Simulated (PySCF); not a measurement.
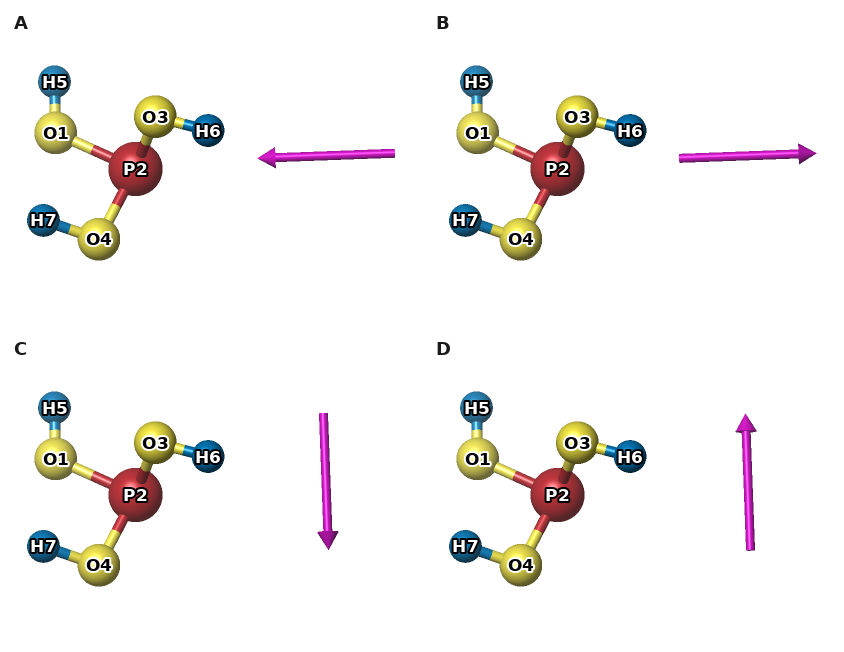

The same molecule four times, each with an arrow. Geometry: a distorted geometry made from a computed GFN2-xTB structure, not a minimum. Properties computed with PBE0/def2-SVPD, gas phase (PySCF 2.14.0).

Which arrow points along the dipole moment, from the negative to the positive end?

D. The dipole moment is 1.34 D; it points from the side of O4 to the side of H5 (the outermost atoms at the two ends).

The TDDFT PBE0/def2-SVPD run behind this (7 atoms in its input) took 16 s of wall time on one thread (processor not recorded).
